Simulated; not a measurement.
# Calculations on CH6BCl

## 1. Relaxation

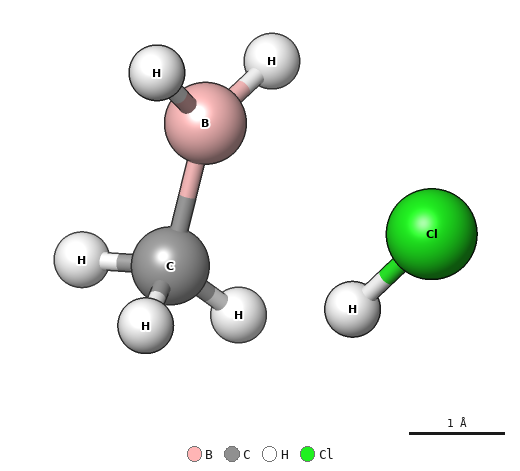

Starting structure of CH6BCl. Style: ball-and-stick. Shown at a tilt.

The run was meant to prepare an end point of a later path (reaction) calculation, from a guessed geometry; whether the relaxed structure still is that end point isn't judged here.

Computed with RKS B3LYP/6-31G*.

Input file:
```yaml
crystal:
  periodic: [false, false, false]
  atoms:
    - { symbol: B, position_ang: [0.020527, 0.154692, 0.230371] }
    - { symbol: C, position_ang: [0.029924, 0.233345, 1.816791] }
    - { symbol: H, position_ang: [-0.916392, -0.025534, 2.306826] }
    - { symbol: H, position_ang: [0.863377, -0.295393, 2.295588] }
    - { symbol: H, position_ang: [0.199528, 1.297114, 2.055148] }
    - { symbol: H, position_ang: [1.050901, 0.081415, -0.373151] }
    - { symbol: H, position_ang: [-0.996665, 0.279997, -0.386402] }
    - { symbol: Cl, position_ang: [-0.372391, -2.862041, 0.57776] }
    - { symbol: H, position_ang: [-0.312809, -2.050395, 1.636669] }
basis:
  gaussian: { orbitals: "6-31G*" }
hamiltonian:
  xc: b3lyp
relax:
  f_tol: 0.03
  max_steps: 50
output:
  orbitals: {}
```

Run as
```bash
dft run input.yaml --threads 1 --pin off --max-ram 2048MiB --backend cpu --events-out ev --progress --plain --runs-dir out
```

### Where does the relaxation end?

The atom that moves furthest after the best rigid fit is H9 (0.94 Å). Largest moves by element: H 0.94 Å, Cl 0.21 Å, C 0.21 Å, B 0.07 Å. Near-neighbour distances that change, for instance: Cl8–H9 1.336 → 1.290 Å, B1–C2 1.588 → 1.565 Å. The energy falls by 0.093 eV in 10 geometry steps. Largest force component: 0.94 eV/Å at the start, 0.03 eV/Å at the end.

The structure at the end:

```xyz
9

B     0.0299    0.1961    0.2899
C     0.0636    0.4355    1.8363
H    -0.8720    0.2067    2.3596
H     0.9047   -0.0364    2.3570
H     0.2133    1.5252    1.9531
H     1.0445    0.0351   -0.3267
H    -0.9935    0.2986   -0.3246
Cl   -0.3592   -2.8692    0.3670
H    -0.4653   -2.9784    1.6480
```

The end point in the same view:

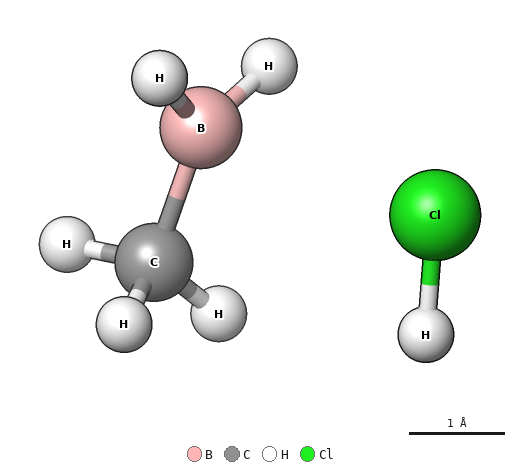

Limits of the set-up: the start holds two separate molecules, 2.2 Å apart at their closest, whose relative position is a soft coordinate and is computed without a dispersion correction.

## 2. Relaxation

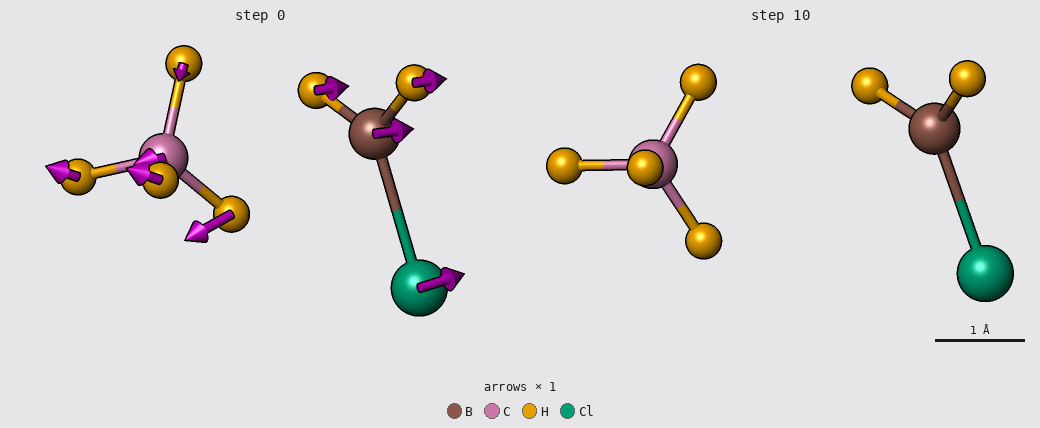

The structure of CH6BCl before (left) and after (right) a relaxation, at one scale. The purple arrows give the displacements, at their true length.

The picture is a ball-and-stick view, seen from a free direction.

The run was meant to prepare an end point of a later path (reaction) calculation, from a guessed geometry; whether the relaxed structure still is that end point isn't judged here.

Method: RKS B3LYP/6-31G*.

Input file:
```yaml
crystal:
  periodic: [false, false, false]
  atoms:
    - { symbol: B, position_ang: [-0.052011, -0.494256, -0.398382] }
    - { symbol: C, position_ang: [-0.028733, -0.088767, 2.379667] }
    - { symbol: H, position_ang: [-0.94191, -0.024952, 2.975703] }
    - { symbol: H, position_ang: [0.824668, -0.319714, 3.021128] }
    - { symbol: H, position_ang: [0.144548, 0.866392, 1.879385] }
    - { symbol: H, position_ang: [1.054688, -0.067986, -0.414278] }
    - { symbol: H, position_ang: [-1.042488, 0.158467, -0.423918] }
    - { symbol: Cl, position_ang: [-0.247633, -2.303749, -0.514549] }
    - { symbol: H, position_ang: [-0.145129, -0.912236, 1.654843] }
basis:
  gaussian: { orbitals: "6-31G*" }
hamiltonian:
  xc: b3lyp
relax:
  f_tol: 0.03
  max_steps: 50
```

Command:
```bash
dft run input.yaml --threads 1 --pin off --max-ram 2048MiB --backend cpu --events-out ev --progress --plain --runs-dir out
```

What changed between the two?

Answer. Over 9 accepted moves (10 points after the start) the energy falls by 18.0 kJ/mol. The largest force component goes from 1.1 to 0.0022 eV/Å. The line search rejected the trial step at point 5 of the run, counted from 0. The atom that moves furthest after the best rigid fit is H9 (0.70 Å). By element the largest moves are H 0.70 Å, Cl 0.63 Å, B 0.53 Å, C 0.41 Å. Some distances before and after: B1–Cl8 1.824 → 1.753 Å, C2–H9 1.103 → 1.094 Å. Cost: 38 s on 1 thread of Intel(R) Xeon(R) Platinum 8375C CPU @ 2.90GHz (Ice Lake), with other jobs on the host, peak memory 0.14 GiB.

## 3. Path

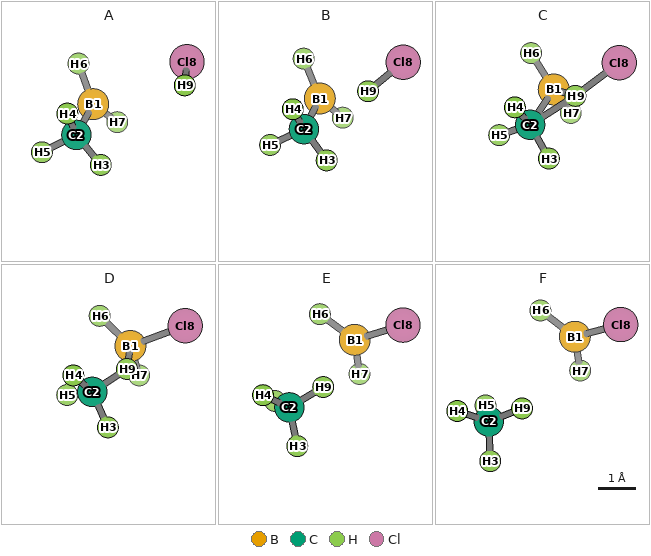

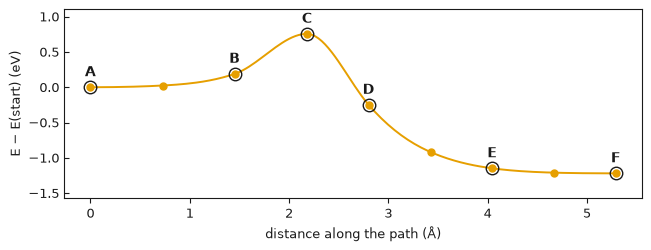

A nudged-elastic-band calculation for CH6BCl, made up at the start of CH5B and HCl. Images are numbered from 0 (start) to 8 (end). Frames A to F are images 0, 2, 3, 4, 6, 8. Style: ball-and-stick. Shown from a free direction.

Theory: RKS B3LYP/6-31G* in the program. Settings: 7 movable images; climbing image; force threshold 0.03 eV/Å; iteration limit 60; starting path through a guess of the saddle point.

Q: Read off the barrier and say what moves.

A: Breaking: B1–C2 (1.57 → 1.70 at the top → 3.75 Å), Cl8–H9 (1.29 → 1.53 at the top → 3.71 Å). Forming: B1–Cl8 (3.09 → 2.21 at the top → 1.75 Å), C2–H9 (3.46 → 1.48 at the top → 1.09 Å). Forward barrier 0.76 eV, backward barrier 1.98 eV, with image 3 at the top; the reaction energy is −1.22 eV. The band is converged. At the top, the vibrational analysis gives one imaginary mode (990i cm⁻¹), as a transition state must have.

Limits of the set-up: the start holds two separate molecules, 3.1 Å apart at their closest, whose relative position is a soft coordinate and is computed without a dispersion correction.

Cost: 6.6 min on 1 thread of Intel(R) Xeon(R) Platinum 8375C CPU @ 2.90GHz (Ice Lake) (shared host), peak memory 0.13 GiB.
